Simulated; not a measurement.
# NH (imidogen): U-wB97M-V/3-21G

What is the electronic atomisation energy of NH (imidogen) at U-wB97M-V/3-21G? 

The results are computed with an electronic-structure code.

56 further runs of the same task are left out: 56 set aside as unsound or not needed.

### 1 The molecule

The species is NH (2 atoms), meant as a triplet with charge 0. SMILES: `[NH]`. The bond length is the measured one.

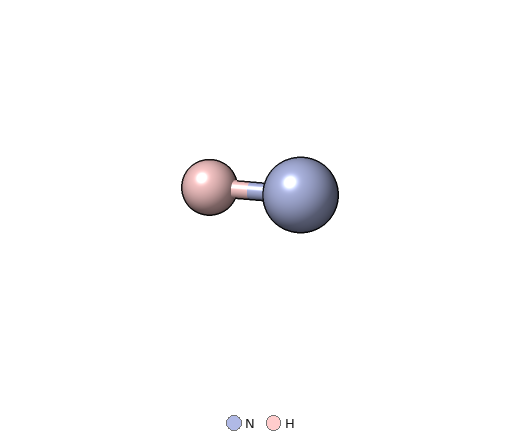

The structure, seen from a chosen angle (nitrogen light blue, hydrogen pink).

### 2 A single-point energy at U-wB97M-V/3-21G

Contents of molecule.yaml:

```yaml
crystal:
  periodic: [false, false, false]
  atoms:
    - {symbol: "N", position_ang: [0.000000, 0.000000, 0.000000]}
    - {symbol: H, position_ang: [0.000000, 0.000000, 1.036210]}
basis:
  gaussian:
    orbitals: 3-21G.json
magnetization:
  spin_polarized: true
  initial_magnetization: 2
accuracy: high
hamiltonian:
  xc: {name: wB97M-V}
```

The basis set 3-21G is read from a file made from the Basis Set Exchange's data (not shown).

On the command line:

```console
$ dft run molecule.yaml --threads 1 --pin off --max-ram 2610MiB --events-out events.jsonl --progress --plain --runs-dir runs
```

The program printed:

```text
Warning: RAYON_NUM_THREADS=1 ignored (pool sized by the plan → 1); use --threads N
Functional definition: wB97M-V
  name "wB97M-V"
  parameter omega = 0.3/bohr
  parameter cx = 0.15
  parameter cx01 = 1.007
  parameter cx10 = 0.259
  parameter css00 = 0.443
  parameter css04 = -1.437
  parameter css10 = -4.535
  parameter css20 = -3.390
  parameter css43 = 4.278
  parameter cos00 = 1.000
  parameter cos10 = 1.358
  parameter cos20 = 2.924
  parameter cos21 = -8.812
  parameter cos60 = -1.390
  parameter cos61 = 9.142
  parameter b = 6.0
  parameter c = 0.01
  gx(w, u) = 1 - cx + cx01*u + cx10*w
  gss(w, u) = css00 + css04*u^4 + css10*w + css20*w^2 + css43*w^4*u^3
  gos(w, u) = cos00 + cos10*w + (cos20 + cos21*u)*w^2 + (cos60 + cos61*u)*w^6
  exchange = spin_sum(e_x_unif_sr(omega)*gx(b97_w, b97_u_x)) + cx*exact_x_sr(omega) + exact_x_lr(omega)
  correlation = spin_sum(e_c_pw_mod_same_spin*gss(b97_w, b97_u_same))
      + integral(e_c_pw_mod_opposite_spin*gos(b97_w_opposite, b97_u_opposite)) + vv10(b, c)
210 factors; integrals over basis functions are off by at most 6.8e-9 eV
78 factors; integrals over basis functions are off by at most 1.4e-9 eV
mean field evaluation 1: about -1493.4265 eV, gradient 7.6e0 eV
mean field evaluation 2: about -1493.6511 eV, gradient 3.3e0 eV
mean field evaluation 4: about -1493.6922 eV, gradient 3.7e-1 eV
mean field evaluation 8: about -1493.6908 eV, gradient 4.3e-3 eV
mean field evaluation 16: about -1493.6908 eV, gradient 4.4e-7 eV
mean field -1493.69082686 eV, -54.8921254272 hartree, gradient 2.9e-8 eV, S^2 2.004314; 0 other end points of the search recorded, 0 dependent functions left out
reference -1493.69082803 eV, -54.8921254700 hartree; 5, 3 occupied and 6, 8 virtual orbitals, 210 factors
Total energy: -1493.69082803 eV, -54.8921254700 hartree
```

Wall time 3.9 s (1 thread of Arm Neoverse V1, shared host); peak memory 0.2 GiB.

### 3 The H atom

Contents of job.yaml:

```yaml
crystal:
  periodic: [false, false, false]
  atoms:
    - symbol: H
      position_ang: [0.000000, 0.000000, 0.000000]
basis:
  gaussian: {orbitals: 3-21G.json}
magnetization: {spin_polarized: true, initial_magnetization: 1}
hamiltonian: {xc: {name: wB97M-V}}
accuracy: high
```

The basis set 3-21G is read from a file made from the Basis Set Exchange's data (not shown).

Run the same way, it converges to -0.48621 Eh (log not shown).

### 4 The N atom

Contents of in.yaml:

```yaml
crystal:
  periodic: [false, false, false]
  atoms:
    - {symbol: N, position_ang: [0.000000, 0.000000, 0.000000]}
basis:
  gaussian:
    orbitals: 3-21G.json
hamiltonian:
  xc: {name: wB97M-V}
accuracy: high
magnetization:
  spin_polarized: true
  initial_magnetization: 3
total_charge: 0
```

The basis set 3-21G is read from a file made from the Basis Set Exchange's data (not shown).

Run the same way, it converges to -54.28614 Eh (log not shown).

### 5 Summary of results

Level: U-wB97M-V/3-21G.

| quantity | value |
| --- | --- |
| molecule: total energy | -54.89213 Eh |
| molecule: ⟨S²⟩ | 2.004 |
| H atom: total energy | -0.48621 Eh |
| H atom: ⟨S²⟩ | 0.750 |
| N atom: total energy | -54.28614 Eh |
| N atom: ⟨S²⟩ | 3.751 |
| electronic atomisation energy | 3.259 eV |

In words: Taking the molecule apart into free atoms costs 3.26 eV (314 kJ/mol), before zero-point energy and without spin-orbit coupling. The basis has no polarisation functions, which makes bonds too weak.
